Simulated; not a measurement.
**Single-point calculation, with input and output: BiRh**

BiRh (F-43m, 2 atoms in the cell), computed with DFT, PBE, plane waves, PAW.

The structure was built on a prototype by a generator; it need not be a known phase. The run did not end well.

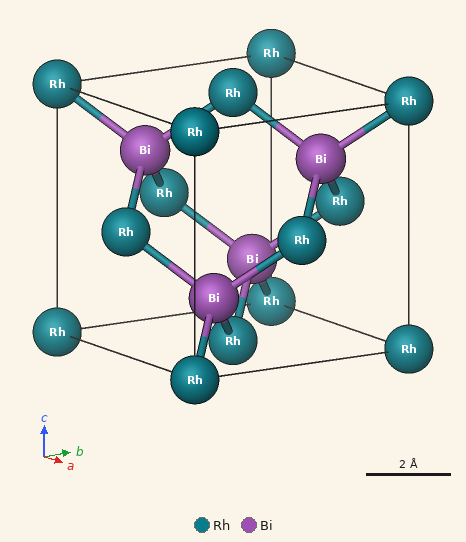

**Figure 1.** The structure (ball-and-stick view of the cell 4 times as large as that of the calculation, set on its symmetry axes, seen at an oblique angle). An atom can appear more than once, as a periodic image. Near neighbours in the periodic cell (some may lie outside the picture): Rh has 4 Bi at 2.64 Å; Bi has 4 Rh at 2.64 Å.

### The input
```yaml
crystal:
  lattice:
    - [0.0, 3.0523632775, 3.0523632775]
    - [3.0523632775, 0.0, 3.0523632775]
    - [3.0523632775, 3.0523632775, 0.0]
  atoms:
    - { symbol: Rh, position: [0.0, 0.0, 0.0] }
    - { symbol: Bi, position: [0.25, 0.25, 0.25] }
basis:
  ecutwfc: 420
  ecutrho_ratio: 4
kpoints:
  mp_grid: { grid: [10, 10, 10] }
hamiltonian:
  xc: pbe
scf:
  occupations: { method: gaussian, width: 0.05 }
  mixing: { algorithm: anderson, beta: 1.0, ndim: 1, preconditioner: none }
  max_iter: 50
output:
  forces: true
  stress: true
```

Launched with:
```bash
dft run input.yaml --threads 2 --pin off --max-ram 2662MiB --backend cpu --events-out ev --progress --plain --runs-dir out
```

### The program's output
```
Engine: dft, aarch64-unknown-linux-gnu
Pseudopotentials: kind: paw
Pseudopotential: Rh, paw, valence charge 17, recommended cutoff 420 eV (normal), Rh.paw
Pseudopotential: Bi, paw, valence charge 15, recommended cutoff 420 eV (normal), Bi.paw
Functional definition: PBE
  parameter kappa = 0.804
  parameter beta = 0.06672455060314922
  exchange = pbe_x(kappa = kappa, mu = beta*pi^2/3)
  correlation = pbe_c(beta = beta)
Crystal: 2 atoms, lattice volume = 56.877 Å³
Basis set: ecut = 420 eV, 1139 PW (Γ), exchange–correlation on 60×60×60 points (8 copies of the dense FFT grid, shifted against one another)
Bands: 20, of which v1, the nominal top of the filled ones, is band 16 counted from 1 (15 counted from 0)
Symmetry: 24 space group operations
Space group: F-43m (ITA 216), of the structure as read, at distance tolerance 3.8e-5 Å
k-points: 47 of 1000 (time reversal used)
Non-local potential: Rh, projectors of the file, l = 0: 3, l = 1: 2, l = 2: 2, l = 3: 1
Non-local potential: Bi, projectors of the file, l = 0: 2, l = 1: 2, l = 2: 2, l = 3: 2
PAW form: soft (Blöchl's): semilocal exchange-correlation on the pseudo side does not see the compensation charge
PAW one-centre angular grid: Rh, 590 points (default); XC on 64 Gauss nodes
PAW one-centre angular grid: Bi, 590 points (default); XC on 64 Gauss nodes
Initial density: superposition of atomic densities (neutral atoms: chi_scale 0, normalization atom), corrected by the library's trained network
Initial wavefunctions: pseudopotential atomic-orbital guess
Functional: x = pbe(κ = 0.804, μ = 0.2195149727645171), c = pbe(β = 0.06672455060314922)
SCF iter   1: F=—  HF=-18798.809568 eV  |F-HF|=—  |Δ(HF+E_count)|=         —  Δρ=2.06e-3  dr2=3.11e-3  ethr=1.77e-3  ⟨swp⟩=5.4  Hψ=4073  notcnv=0
SCF iter   2: F=—  HF=-18798.821979 eV  |F-HF|=—  |Δ(HF+E_count)|=   1.24e-2  Δρ=8.90e-3  dr2=7.05e-2  ethr=9.72e-6  ⟨swp⟩=2.5  Hψ=2266  notcnv=0  defer=13
SCF iter   3: F=—  HF=-18799.079438 eV  |F-HF|=—  |Δ(HF+E_count)|=   2.57e-1  Δρ=4.42e-2  dr2=1.73e0  ethr=9.72e-6  ⟨swp⟩=4.0  Hψ=2614  notcnv=0  defer=13
SCF iter   4: F=—  HF=-18805.225433 eV  |F-HF|=—  |Δ(HF+E_count)|=    6.15e0  Δρ=2.08e-1  dr2=3.96e1  ethr=9.72e-6  ⟨swp⟩=4.3  Hψ=3689  notcnv=0  defer=12
SCF iter   5: F=—  HF=-18885.549907 eV  |F-HF|=—  |Δ(HF+E_count)|=    8.03e1  Δρ=5.55e-1  dr2=2.36e2  ethr=9.72e-6  ⟨swp⟩=7.0  Hψ=5587  notcnv=0  defer=12
SCF iter   6: F=—  HF=-19156.665627 eV  |F-HF|=—  |Δ(HF+E_count)|=    2.71e2  Δρ=1.07e0  dr2=9.61e2  ethr=9.72e-6  ⟨swp⟩=14.4  Hψ=10496  notcnv=0  defer=33
SCF iter   7: F=—  HF=-20018.745377 eV  |F-HF|=—  |Δ(HF+E_count)|=    8.62e2  Δρ=2.34e0  dr2=4.95e3  ethr=9.72e-6  ⟨swp⟩=35.1  Hψ=36329  notcnv=15  defer=18
SCF iter   8: F=—  HF=-25300.300349 eV  |F-HF|=—  |Δ(HF+E_count)|=    5.28e3  Δρ=3.97e0  dr2=1.34e4  ethr=9.72e-6  ⟨swp⟩=46.0  Hψ=46049  notcnv=73  defer=134
SCF iter   9: F=—  HF=-28307.117640 eV  |F-HF|=—  |Δ(HF+E_count)|=    3.01e3  Δρ=4.27e0  dr2=1.47e4  ethr=9.72e-6  ⟨swp⟩=39.8  Hψ=40841  notcnv=0
SCF iter  10: F=—  HF=-26469.809597 eV  |F-HF|=—  |Δ(HF+E_count)|=    1.84e3  Δρ=4.27e0  dr2=1.47e4  ethr=9.72e-6  ⟨swp⟩=46.0  Hψ=49354  notcnv=150  defer=179
SCF iter  11: F=—  HF=-28311.497119 eV  |F-HF|=—  |Δ(HF+E_count)|=    1.84e3  Δρ=4.27e0  dr2=1.47e4  ethr=9.72e-6  ⟨swp⟩=40.0  Hψ=40907  notcnv=0  defer=3
SCF iter  12: F=—  HF=-26469.920407 eV  |F-HF|=—  |Δ(HF+E_count)|=    1.84e3  Δρ=4.27e0  dr2=1.47e4  ethr=9.72e-6  ⟨swp⟩=45.9  Hψ=48985  notcnv=148  defer=179
SCF iter  13: F=—  HF=-28311.498693 eV  |F-HF|=—  |Δ(HF+E_count)|=    1.84e3  Δρ=4.27e0  dr2=1.47e4  ethr=9.72e-6  ⟨swp⟩=39.5  Hψ=40241  notcnv=0  defer=6
SCF iter  14: F=—  HF=-26469.918926 eV  |F-HF|=—  |Δ(HF+E_count)|=    1.84e3  Δρ=4.27e0  dr2=1.47e4  ethr=9.72e-6  ⟨swp⟩=46.0  Hψ=48790  notcnv=133  defer=179
SCF iter  15: F=—  HF=-28311.510857 eV  |F-HF|=—  |Δ(HF+E_count)|=    1.84e3  Δρ=4.27e0  dr2=1.47e4  ethr=9.72e-6  ⟨swp⟩=40.3  Hψ=40542  notcnv=0  defer=5
SCF iter  16: F=—  HF=-26469.917520 eV  |F-HF|=—  |Δ(HF+E_count)|=    1.84e3  Δρ=4.27e0  dr2=1.47e4  ethr=9.72e-6  ⟨swp⟩=45.8  Hψ=48699  notcnv=133  defer=179
SCF iter  17: F=—  HF=-28311.536614 eV  |F-HF|=—  |Δ(HF+E_count)|=    1.84e3  Δρ=4.27e0  dr2=1.47e4  ethr=9.72e-6  ⟨swp⟩=39.6  Hψ=40807  notcnv=0
SCF iter  18: F=—  HF=-26469.906507 eV  |F-HF|=—  |Δ(HF+E_count)|=    1.84e3  Δρ=4.27e0  dr2=1.47e4  ethr=9.72e-6  ⟨swp⟩=46.0  Hψ=48891  notcnv=160  defer=179
SCF iter  19: F=—  HF=-28311.472485 eV  |F-HF|=—  |Δ(HF+E_count)|=    1.84e3  Δρ=4.27e0  dr2=1.47e4  ethr=9.72e-6  ⟨swp⟩=40.9  Hψ=41601  notcnv=0  defer=5
SCF iter  20: F=—  HF=-26469.914431 eV  |F-HF|=—  |Δ(HF+E_count)|=    1.84e3  Δρ=4.27e0  dr2=1.47e4  ethr=9.72e-6  ⟨swp⟩=46.0  Hψ=48632  notcnv=110  defer=178
SCF iter  21: F=—  HF=-28311.504390 eV  |F-HF|=—  |Δ(HF+E_count)|=    1.84e3  Δρ=4.27e0  dr2=1.47e4  ethr=9.72e-6  ⟨swp⟩=39.8  Hψ=40976  notcnv=0  defer=4
SCF iter  22: F=—  HF=-26469.916756 eV  |F-HF|=—  |Δ(HF+E_count)|=    1.84e3  Δρ=4.27e0  dr2=1.47e4  ethr=9.72e-6  ⟨swp⟩=46.0  Hψ=48716  notcnv=150  defer=179
SCF iter  23: F=—  HF=-28311.454311 eV  |F-HF|=—  |Δ(HF+E_count)|=    1.84e3  Δρ=4.27e0  dr2=1.47e4  ethr=9.72e-6  ⟨swp⟩=40.9  Hψ=41490  notcnv=0  defer=3
```

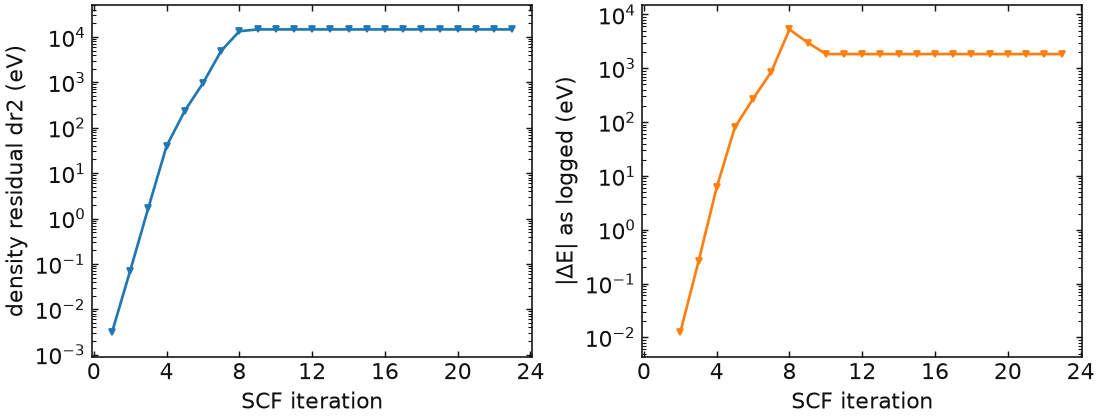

**Figure 2.** Convergence of the self-consistent field: density residual dr2 and size of the energy change against the SCF iteration. The run ended after 23 iterations.

### What the run reported

```tsv
quantity	value
outcome	stopped at the time limit
space group (tolerance 0.01 Å)	F-43m (216)
hardware	2 threads of Arm Neoverse V2, 24 GiB of memory available, shared host
wall time	60 s (CPU time 2 min)
peak memory	0.33 GiB
```

### Diagnosis

A setting was made wrong on purpose: mixing far too strong (`scf.mixing`). Undamped mixing lets the charge slosh. The run was cut off by its time limit, so the output is incomplete. The program warns: Warning: RAYON_NUM_THREADS=2 ignored (pool sized by the plan → 2); use --threads N.
